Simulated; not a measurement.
# Chromium, beta-Sn type under PBE: ground state and equation of state, part 3 of 3

The plan for chromium in the beta-Sn type structure: relax it, solve it on a dense k-mesh, switch on spin-orbit coupling, then scale the cell to 7 volumes from 88 to 112 % of the relaxed one and try a fit of the equation of state. The start is ferromagnetic. The k-meshes are 14×14×10 for the relaxation; 25×25×13 for the dense run; 15×15×8 for spin-orbit coupling; 17×17×9 for the volumes.

DFT, PBE, plane waves (420 eV) with PAW, scalar-relativistic.

## (12) The equation of state

The cell was scaled evenly, with its shape and the fractional positions fixed.

```csv
V (Å³/atom),E − E₀ (meV/atom),P from the stress (GPa),P from the fit (GPa)
10.356,160.1,40.58,40.57
10.826,66.0,24.18,24.13
11.297,15.3,10.85,10.81
11.768,0.0,0.01,-0.02
12.239,13.4,-8.81,-8.83
12.709,50.3,-15.98,-16.01
13.180,106.2,-21.78,-21.87
```

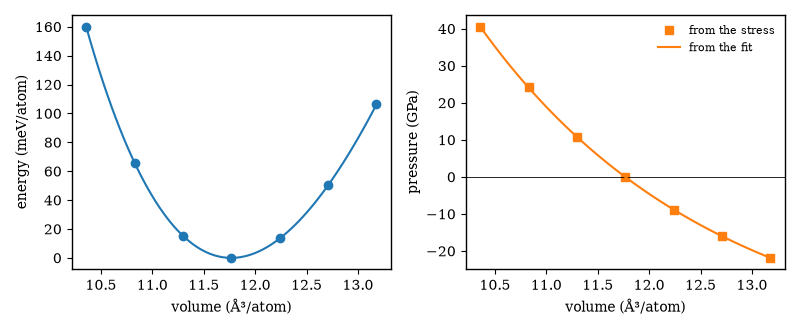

Energy and pressure against volume; the lines are the Birch-Murnaghan fit.

Fit (Birch-Murnaghan, third order): V₀ = 11.767 Å³/atom, B₀ = 244 GPa, B₀′ = 4.1, largest residual 0.04 meV/atom.

## (13) Summary of results

What follows sums up all 3 parts.

| quantity | value |
| --- | --- |
| space group (spins left aside) | Fddd (No. 70) |
| conventional cell | a = 2.389 Å, b = 4.900 Å, c = 8.041 Å |
| volume | 11.768 Å³/atom |
| shortest distance | 2.389 Å |
| gap on the mesh | none (levels filled in part) |
| magnetic state | non-magnetic |
| relative to bcc, antiferromagnetic | +208 meV/atom |
| V₀, B₀, B₀′ | 11.767 Å³/atom, 244 GPa, 4.1 |

The relaxation shrank the cell by 6.5 % in volume. What began as beta-Sn type has relaxed into Fddd. What follows belongs to that structure, not to the type named at the start. The mesh has less symmetry than the lattice, which may have let the distortion in. It lies 208 meV/atom above the element's reference form at the same level (bcc, antiferromagnetic, from a run of its own); part of this is magnetic energy, as this run has no moments. The moments die out: the run ends non-magnetic. Levels at the Fermi energy are filled in part, as in a metal. The total energy of the spin-orbit run lies -0.12 eV/atom from the scalar one, but the two kinds of run don't share a zero of energy: only differences within one kind count. The fitted modulus is 244 GPa; letting shape and positions relax at each volume could only lower it.

Timing: 10 timed runs behind this (inputs of 2 atoms) needed 1.9 to 15 min of wall time each (median 2.4 min), on one thread of Intel Xeon Platinum 8259CL (Skylake/Cascade Lake). Of these: PBE equation of state (7 runs), 1.9 to 2.7 min each; PBE relaxation, 15 min. Launch command: `dft run input.yaml --threads 1 --pin off --max-ram 3584MiB --backend cpu --events-out ev --progress --plain --runs-dir out`. This isn't a like-for-like benchmark. The hosts were shared with other jobs. The program was a development build.
